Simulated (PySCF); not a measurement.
# C3H3I: NMR shieldings, spin-spin couplings, relativistic core levels

Aim: compute the NMR shieldings, spin-spin couplings, relativistic core levels of C3H3I (`C=C=CI`).

Computed with PySCF 2.14.0 and routines of our own; the level stands in each step. Atoms count from 0.

## (1) The starting structure

7 atoms, charge 0, multiplicity 1; geometry from: GFN2-xTB.

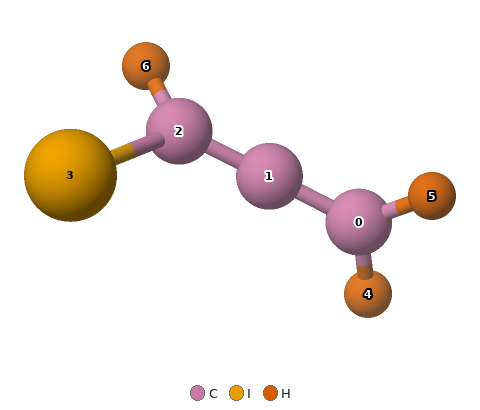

The starting geometry (carbon pink, iodine amber, hydrogen orange).

## (2) Geometry optimisation at PBE0-D3(BJ)/def2-SVP

The job: settings as JSON, then the geometry in Å.

```
{"job": {"xc": "PBE0", "basis": "def2-SVP", "d3": "d3bj", "grid": 1, "maxiter": 30, "shake": 0.01, "kind": "geom"}, "charge": 0, "multiplicity": 1}
C     -1.356410     0.109330     0.039120
C     -0.115750    -0.134730     0.003860
C      1.137910    -0.361720    -0.034360
I      2.617120     1.217850    -0.142290
H     -1.964410     0.192080    -0.878910
H     -1.907030     0.282870     0.962290
H      1.622540    -1.334780     0.000370
```

The run is started by

```bash
$ OMP_NUM_THREADS=1 python heavy_run.py task.json out
```

This one command runs all jobs of the session in turn.

Standard output:

```text
step   0  E = -413.53523603  max force = 0.068319
step   1  E = -413.53746328  max force = 0.010915
step   2  E = -413.53845938  max force = 0.007541
step   3  E = -413.53981264  max force = 0.002009
step   4  E = -413.53997133  max force = 0.001147
step   5  E = -413.53998389  max force = 0.000390
optimisation converged
```

Wall time 17 s (1 thread of Arm Neoverse V2, shared host); peak memory 0.36 GiB.

Relaxation path:

```
step  energy from step 0 (eV)  largest force component (eV/Å)
   0                   0.0000                          3.5131
   1                  -0.0606                          0.5613
   2                  -0.0877                          0.3878
   3                  -0.1245                          0.1033
   4                  -0.1289                          0.0590
   5                  -0.1292                          0.0201
```

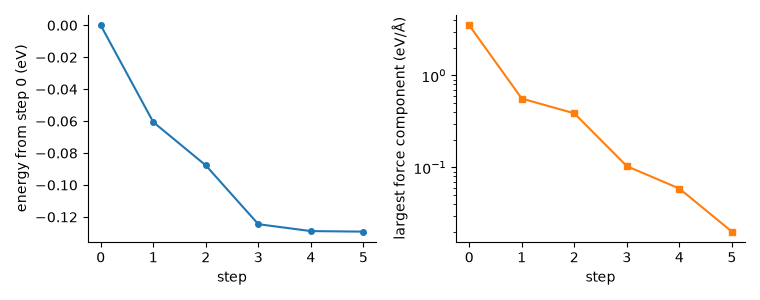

Energy and force, step by step.

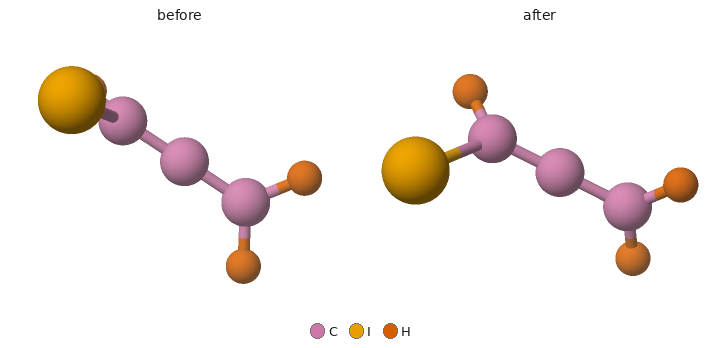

Before and after, at one scale.

Close pairs (by a distance rule), those that changed most:

```
 bond  before (Å)  after (Å)  change (Å)
C2–I3       2.167      2.104      -0.063
C0–C1       1.265      1.308      +0.043
C1–C2       1.275      1.302      +0.027
C0–H4       1.104      1.095      -0.009
C0–H5       1.089      1.095      +0.006
C2–H6       1.088      1.093      +0.005
```

The final coordinates are the input of the step that follows.

```
                         at the end point                 value
  point group (found at 0.08 Å tolerance)                    Cs
rotational constants (GHz, main isotopes)  25.809, 1.594, 1.517
                        dipole moment (D)                  1.36
```

## (3) NMR shieldings: PBE0/pcJ-2 I:dyall-v3z (triple-zeta basis), spin–orbit

The job: settings as JSON, then the geometry in Å.

```
{"job": {"kind": "hnmr", "xc": "PBE0", "basis": {"default": "pcJ-2", "I": "dyall-v3z"}, "rel": "so"}, "charge": 0, "multiplicity": 1}
C     -1.361651     0.118916     0.261214
C     -0.083937    -0.092095     0.075047
C      1.185906    -0.305403    -0.117853
I      2.401751     0.998983    -1.234008
H     -2.108881    -0.272864    -0.437439
H     -1.722226     0.693550     1.121016
H      1.722365    -1.170540     0.279137
```

Level: PBE0/pcJ-2 I:dyall-v3z GIAO NMR shielding, X2C with spin-orbit coupling, screened-nuclear two-electron part, Gaussian nuclei, gas phase.

Standard output:

```text
spin-free SCF
coarse grid: 30984 points
cycle   1  E = -7231.3421942863  dE =  1.008e-01  |g| = 3.180e-01  |ddm| = 2.339e+00
cycle   2  E = -7231.3410897667  dE =  1.105e-03  |g| = 2.528e-01  |ddm| = 3.229e-01
cycle   3  E = -7231.3531404015  dE = -1.205e-02  |g| = 1.227e-01  |ddm| = 2.289e-01
cycle   4  E = -7231.3567740034  dE = -3.634e-03  |g| = 4.564e-02  |ddm| = 9.760e-02
cycle   5  E = -7231.3572219726  dE = -4.480e-04  |g| = 8.311e-03  |ddm| = 2.894e-02
cycle   6  E = -7231.3572392255  dE = -1.725e-05  |g| = 3.933e-03  |ddm| = 1.095e-02
cycle   7  E = -7231.3572422257  dE = -3.000e-06  |g| = 7.178e-04  |ddm| = 2.438e-03
final grid: 63784 points
cycle   8  E = -7231.3573972358  dE = -5.855e-05  |g| = 3.379e-02  |ddm| = 2.186e-03
cycle   9  E = -7231.3573965782  dE =  6.576e-07  |g| = 2.004e-03  |ddm| = 1.709e-03
cycle  10  E = -7231.3573945376  dE =  2.041e-06  |g| = 3.461e-03  |ddm| = 2.874e-03
cycle  11  E = -7231.3573975617  dE = -3.024e-06  |g| = 2.290e-04  |ddm| = 1.853e-03
cycle  12  E = -7231.3573975738  dE = -1.212e-08  |g| = 2.698e-05  |ddm| = 1.699e-04
cycle  13  E = -7231.3573975740  dE = -1.473e-10  |g| = 9.173e-06  |ddm| = 2.255e-05
converged SCF energy = -7231.3573975740
two-component SCF
cycle   1  E = -7230.4244088252  dE = -7.230e+03  |FDS-SDF| = 1.250e+02
cycle   2  E = -7232.5952265434  dE = -2.171e+00  |FDS-SDF| = 3.995e-01
cycle   3  E = -7232.5961665448  dE = -9.400e-04  |FDS-SDF| = 1.554e-02
cycle   4  E = -7232.5962455785  dE = -7.903e-05  |FDS-SDF| = 8.298e-03
cycle   5  E = -7232.5962592554  dE = -1.368e-05  |FDS-SDF| = 2.538e-03
cycle   6  E = -7232.5962664274  dE = -7.172e-06  |FDS-SDF| = 1.074e-03
cycle   7  E = -7232.5962673079  dE = -8.805e-07  |FDS-SDF| = 4.549e-04
cycle   8  E = -7232.5962673979  dE = -8.996e-08  |FDS-SDF| = 1.463e-04
cycle   9  E = -7232.5962674067  dE = -8.808e-09  |FDS-SDF| = 5.351e-05
converged, E = -7232.5962674067

Field gradients (au) and densities at the nuclei (bohr^-3)
atom        Vxx        Vyy        Vzz        centre      nuclear mean
  0 C     -0.0808    -0.1202     0.2010        126.581        126.576
  1 C      0.2129     0.2210    -0.4339        126.914        126.910
  2 C     -0.0161    -0.2316     0.2477        126.586        126.582
  3 I     -6.0150    -6.6204    12.6354     248945.988     238992.198
  4 H     -0.1311    -0.1463     0.2773          0.464          0.464
  5 H     -0.1313    -0.1464     0.2777          0.464          0.464
  6 H     -0.1289    -0.1503     0.2792          0.462          0.462
without picture change
  3 I                           13.7341                    540922.998

Core orbital energies (eV)
atom   shell        mean    spread
  3 I  1s       -33018.850   0.000
  3 I  2s        -5126.211   0.000
  3 I  3s        -1045.231   0.000
  3 I  4s         -187.699   0.000
  3 I  5s          -19.627   0.000
  3 I  2p1/2     -4806.095   0.000
  3 I  2p3/2     -4507.848   0.036
  3 I  3p1/2      -912.731   0.000
  3 I  3p3/2      -856.018   0.100
  3 I  4p1/2      -140.887   0.000
  3 I  4p3/2      -129.791   0.225
  3 I  3d3/2      -623.286   0.102
  3 I  3d5/2      -611.521   0.132
  3 I  4d3/2       -54.090   0.280
  3 I  4d5/2       -52.329   0.373

Shielding tensors (ppm)
atom      isotropic    diamagn.    paramagn.     s11        s22        s33       span
  0 C       100.92      251.31     -150.39      11.89     120.82     170.05     158.16
  1 C       -43.40      260.88     -304.28     -77.74     -65.93      13.45      91.19
  2 C       146.17      250.64     -104.47      40.73     163.13     234.65     193.91
  3 I      4836.98     5075.73     -238.75    4134.54    4260.69    6115.69    1981.15
  4 H        26.58       29.46       -2.87      23.96      24.72      31.07       7.11
  5 H        26.60       29.47       -2.87      23.97      24.72      31.09       7.13
  6 H        25.14       28.78       -3.63      18.40      23.94      33.09      14.70
```

It took 5.3 min on 1 thread of Arm Neoverse V2, shared host; peak memory 1.9 GiB.

In short:

```
                       quantity       value
energy from spin-orbit coupling  -1.2389 Eh
```

## (4) Spin-spin couplings: PBE0/pcJ-2 I:dyall-v3z (triple-zeta basis), spin–orbit

Settings changed since step 3:

```diff
@@ -1,2 +1,2 @@
-{"job": {"kind": "hnmr", "xc": "PBE0", "basis": {"default": "pcJ-2", "I": "dyall-v3z"}, "rel": "so"}, "charge": 0, "multiplicity": 1}
+{"job": {"kind": "hj", "xc": "PBE0", "basis": {"default": "pcJ-2", "I": "dyall-v3z"}, "rel": "so", "atoms": [3]}, "charge": 0, "multiplicity": 1}
 C     -1.361651     0.118916     0.261214
```

Method: PBE0/pcJ-2 I:dyall-v3z indirect spin-spin coupling, X2C with spin-orbit coupling, screened-nuclear two-electron part, Gaussian nuclei, gas phase.

Standard output:

```text
spin-free SCF
coarse grid: 30984 points
cycle   1  E = -7231.3421942863  dE =  1.008e-01  |g| = 3.180e-01  |ddm| = 2.339e+00
cycle   2  E = -7231.3410897667  dE =  1.105e-03  |g| = 2.528e-01  |ddm| = 3.229e-01
cycle   3  E = -7231.3531404015  dE = -1.205e-02  |g| = 1.227e-01  |ddm| = 2.289e-01
cycle   4  E = -7231.3567740034  dE = -3.634e-03  |g| = 4.564e-02  |ddm| = 9.760e-02
cycle   5  E = -7231.3572219726  dE = -4.480e-04  |g| = 8.311e-03  |ddm| = 2.894e-02
cycle   6  E = -7231.3572392255  dE = -1.725e-05  |g| = 3.933e-03  |ddm| = 1.095e-02
cycle   7  E = -7231.3572422257  dE = -3.000e-06  |g| = 7.178e-04  |ddm| = 2.438e-03
final grid: 63784 points
cycle   8  E = -7231.3573972358  dE = -5.855e-05  |g| = 3.379e-02  |ddm| = 2.186e-03
cycle   9  E = -7231.3573965782  dE =  6.576e-07  |g| = 2.004e-03  |ddm| = 1.709e-03
cycle  10  E = -7231.3573945376  dE =  2.041e-06  |g| = 3.461e-03  |ddm| = 2.874e-03
cycle  11  E = -7231.3573975617  dE = -3.024e-06  |g| = 2.290e-04  |ddm| = 1.853e-03
cycle  12  E = -7231.3573975738  dE = -1.212e-08  |g| = 2.698e-05  |ddm| = 1.699e-04
cycle  13  E = -7231.3573975740  dE = -1.473e-10  |g| = 9.173e-06  |ddm| = 2.255e-05
converged SCF energy = -7231.3573975740
two-component SCF
cycle   1  E = -7230.4244088252  dE = -7.230e+03  |FDS-SDF| = 1.250e+02
cycle   2  E = -7232.5952265434  dE = -2.171e+00  |FDS-SDF| = 3.995e-01
cycle   3  E = -7232.5961665448  dE = -9.400e-04  |FDS-SDF| = 1.554e-02
cycle   4  E = -7232.5962455785  dE = -7.903e-05  |FDS-SDF| = 8.298e-03
cycle   5  E = -7232.5962592554  dE = -1.368e-05  |FDS-SDF| = 2.538e-03
cycle   6  E = -7232.5962664274  dE = -7.172e-06  |FDS-SDF| = 1.074e-03
cycle   7  E = -7232.5962673079  dE = -8.805e-07  |FDS-SDF| = 4.549e-04
cycle   8  E = -7232.5962673979  dE = -8.996e-08  |FDS-SDF| = 1.463e-04
cycle   9  E = -7232.5962674067  dE = -8.808e-09  |FDS-SDF| = 5.351e-05
converged, E = -7232.5962674067

Indirect spin-spin couplings
  i        j     bonds      J/Hz   K/1e19 T2/J   anisotropy/Hz
  3 127I    0  13C    3        7.35       12.08        26.8
  3 127I    1  13C    2       -3.88       -6.37        87.2
  3 127I    2  13C    1     -197.87     -325.10        74.3
  3 127I    4   1H    4       -6.14       -2.54        27.4
  3 127I    5   1H    4       -6.11       -2.53        27.3
  3 127I    6   1H    2       42.60       17.60        52.3
```

Wall time 4.6 min (1 thread of Arm Neoverse V2, shared host); peak memory 1.6 GiB.

From this job:

```
                       quantity       value
energy from spin-orbit coupling  -1.2389 Eh
```

## (5) Relativistic core levels: PBE0/pcJ-2 I:dyall-v3z (triple-zeta basis), spin–orbit

The job: settings as JSON, then the geometry in Å.

```
{"job": {"kind": "hxps", "xc": "PBE0", "basis": {"default": "pcJ-2", "I": "dyall-v3z"}, "rel": "so", "holes": [[3, "3d"], [3, "4d"]]}, "charge": 0, "multiplicity": 1}
C     -1.361651     0.118916     0.261214
C     -0.083937    -0.092095     0.075047
C      1.185906    -0.305403    -0.117853
I      2.401751     0.998983    -1.234008
H     -2.108881    -0.272864    -0.437439
H     -1.722226     0.693550     1.121016
H      1.722365    -1.170540     0.279137
```

With the program's defaults for keys left out, this is: PBE0/pcJ-2 I:dyall-v3z core ionisation, delta-SCF with one localised hole, X2C with spin-orbit coupling, screened-nuclear two-electron part, Gaussian nuclei, gas phase.

Standard output:

```text
spin-free SCF
coarse grid: 30984 points
cycle   1  E = -7231.3421942863  dE =  1.008e-01  |g| = 3.180e-01  |ddm| = 2.339e+00
cycle   2  E = -7231.3410897667  dE =  1.105e-03  |g| = 2.528e-01  |ddm| = 3.229e-01
cycle   3  E = -7231.3531404015  dE = -1.205e-02  |g| = 1.227e-01  |ddm| = 2.289e-01
cycle   4  E = -7231.3567740034  dE = -3.634e-03  |g| = 4.564e-02  |ddm| = 9.760e-02
cycle   5  E = -7231.3572219726  dE = -4.480e-04  |g| = 8.311e-03  |ddm| = 2.894e-02
cycle   6  E = -7231.3572392255  dE = -1.725e-05  |g| = 3.933e-03  |ddm| = 1.095e-02
cycle   7  E = -7231.3572422257  dE = -3.000e-06  |g| = 7.178e-04  |ddm| = 2.438e-03
final grid: 63784 points
cycle   8  E = -7231.3573972358  dE = -5.855e-05  |g| = 3.379e-02  |ddm| = 2.186e-03
cycle   9  E = -7231.3573965782  dE =  6.576e-07  |g| = 2.004e-03  |ddm| = 1.709e-03
cycle  10  E = -7231.3573945376  dE =  2.041e-06  |g| = 3.461e-03  |ddm| = 2.874e-03
cycle  11  E = -7231.3573975617  dE = -3.024e-06  |g| = 2.290e-04  |ddm| = 1.853e-03
cycle  12  E = -7231.3573975738  dE = -1.212e-08  |g| = 2.698e-05  |ddm| = 1.699e-04
cycle  13  E = -7231.3573975740  dE = -1.473e-10  |g| = 9.173e-06  |ddm| = 2.255e-05
converged SCF energy = -7231.3573975740
two-component SCF
cycle   1  E = -7230.4244088252  dE = -7.230e+03  |FDS-SDF| = 1.250e+02
cycle   2  E = -7232.5952265434  dE = -2.171e+00  |FDS-SDF| = 3.995e-01
cycle   3  E = -7232.5961665448  dE = -9.400e-04  |FDS-SDF| = 1.554e-02
cycle   4  E = -7232.5962455785  dE = -7.903e-05  |FDS-SDF| = 8.298e-03
cycle   5  E = -7232.5962592554  dE = -1.368e-05  |FDS-SDF| = 2.538e-03
cycle   6  E = -7232.5962664274  dE = -7.172e-06  |FDS-SDF| = 1.074e-03
cycle   7  E = -7232.5962673079  dE = -8.805e-07  |FDS-SDF| = 4.549e-04
cycle   8  E = -7232.5962673979  dE = -8.996e-08  |FDS-SDF| = 1.463e-04
cycle   9  E = -7232.5962674067  dE = -8.808e-09  |FDS-SDF| = 5.351e-05
converged, E = -7232.5962674067

Field gradients (au) and densities at the nuclei (bohr^-3)
atom        Vxx        Vyy        Vzz        centre      nuclear mean
  0 C     -0.0808    -0.1202     0.2010        126.581        126.576
  1 C      0.2129     0.2210    -0.4339        126.914        126.910
  2 C     -0.0161    -0.2316     0.2477        126.586        126.582
  3 I     -6.0150    -6.6204    12.6354     248945.988     238992.198
  4 H     -0.1311    -0.1463     0.2773          0.464          0.464
  5 H     -0.1313    -0.1464     0.2777          0.464          0.464
  6 H     -0.1289    -0.1503     0.2792          0.462          0.462
without picture change
  3 I                           13.7341                    540922.998

Core orbital energies (eV)
atom   shell        mean    spread
  3 I  1s       -33018.850   0.000
  3 I  2s        -5126.211   0.000
  3 I  3s        -1045.231   0.000
  3 I  4s         -187.699   0.000
  3 I  5s          -19.627   0.000
  3 I  2p1/2     -4806.095   0.000
  3 I  2p3/2     -4507.848   0.036
  3 I  3p1/2      -912.731   0.000
  3 I  3p3/2      -856.018   0.100
  3 I  4p1/2      -140.887   0.000
  3 I  4p3/2      -129.791   0.225
  3 I  3d3/2      -623.286   0.102
  3 I  3d5/2      -611.521   0.132
  3 I  4d3/2       -54.090   0.280
  3 I  4d5/2       -52.329   0.373

hole in 3d5/2 of atom 3
cycle   1  E = -7208.9661070938  dE = -7.209e+03  |FDS-SDF| = 4.794e+00
cycle   2  E = -7209.1730552438  dE = -2.069e-01  |FDS-SDF| = 3.527e+00
cycle   3  E = -7209.6576651873  dE = -4.846e-01  |FDS-SDF| = 2.720e-01
cycle   4  E = -7209.6631683867  dE = -5.503e-03  |FDS-SDF| = 2.167e-01
cycle   5  E = -7209.6752828012  dE = -1.211e-02  |FDS-SDF| = 4.176e-02
cycle   6  E = -7209.6756647166  dE = -3.819e-04  |FDS-SDF| = 8.423e-03
cycle   7  E = -7209.6756906325  dE = -2.592e-05  |FDS-SDF| = 3.319e-03
cycle   8  E = -7209.6756943838  dE = -3.751e-06  |FDS-SDF| = 1.435e-03
cycle   9  E = -7209.6756952350  dE = -8.513e-07  |FDS-SDF| = 4.498e-04
cycle  10  E = -7209.6756953474  dE = -1.123e-07  |FDS-SDF| = 1.164e-04
cycle  11  E = -7209.6756953574  dE = -9.976e-09  |FDS-SDF| = 5.454e-05
converged, E = -7209.6756953574
hole in 4d5/2 of atom 3
cycle   1  E = -7230.3132863564  dE = -7.230e+03  |FDS-SDF| = 1.269e+00
cycle   2  E = -7230.3779092133  dE = -6.462e-02  |FDS-SDF| = 1.309e+00
cycle   3  E = -7230.5277444549  dE = -1.498e-01  |FDS-SDF| = 1.479e-01
cycle   4  E = -7230.5298696996  dE = -2.125e-03  |FDS-SDF| = 9.596e-02
cycle   5  E = -7230.5322277568  dE = -2.358e-03  |FDS-SDF| = 1.507e-02
cycle   6  E = -7230.5322800431  dE = -5.229e-05  |FDS-SDF| = 6.631e-03
cycle   7  E = -7230.5322935381  dE = -1.349e-05  |FDS-SDF| = 1.397e-03
cycle   8  E = -7230.5322944619  dE = -9.238e-07  |FDS-SDF| = 9.144e-04
cycle   9  E = -7230.5322949189  dE = -4.570e-07  |FDS-SDF| = 2.804e-04
cycle  10  E = -7230.5322950467  dE = -1.278e-07  |FDS-SDF| = 1.644e-04
cycle  11  E = -7230.5322951110  dE = -6.423e-08  |FDS-SDF| = 1.076e-04
converged, E = -7230.5322951110

Core binding energies (eV)
atom   line    delta-SCF   -orbital   splitting
  3 I  3d5/2     623.696     611.52    11.765
  3 I  4d5/2      56.175      52.33     1.761
```

Wall time 5.2 min (1 thread of Arm Neoverse V2, shared host); peak memory 1.8 GiB.

From this job:

```
                       quantity       value
energy from spin-orbit coupling  -1.2389 Eh
```

## (6) Results

| quantity | value |
| --- | --- |
| point group | Cs |
| rotational constants (main isotopes) | 25.81, 1.59, 1.52 GHz |
| energy from spin-orbit coupling (step 3, PBE0/pcJ-2 I:dyall-v3z (triple-zeta basis), spin–orbit) | -1.2389 Eh |
| shieldings (step 3, PBE0/pcJ-2 I:dyall-v3z (triple-zeta basis), spin–orbit) | C0 100.9, C1 -43.4, C2 146.2, I3 4837.0 ppm |
| energy from spin-orbit coupling (step 4, PBE0/pcJ-2 I:dyall-v3z (triple-zeta basis), spin–orbit) | -1.2389 Eh |
| largest reduced coupling (step 4, PBE0/pcJ-2 I:dyall-v3z (triple-zeta basis), spin–orbit) | I3–C2: J = -197.9 Hz, K = -325·10¹⁹ T²/J |
| I3 3d5/2 binding energy (step 5, PBE0/pcJ-2 I:dyall-v3z (triple-zeta basis), spin–orbit) | 623.7 eV, 3d3/2 635.5 eV |
| I3 4d5/2 binding energy (step 5, PBE0/pcJ-2 I:dyall-v3z (triple-zeta basis), spin–orbit) | 56.2 eV, 4d3/2 57.9 eV |
| energy from spin-orbit coupling (step 5, PBE0/pcJ-2 I:dyall-v3z (triple-zeta basis), spin–orbit) | -1.2389 Eh |

What this shows: Over 5 steps the energy fell by 0.129 eV; of the bonded pairs, C2–I3 changed most, 2.167 to 2.104 Å. No frequency check was run at this level, so the end point may be a saddle. In step 3, I3 has the widest tensor, 1981 ppm.
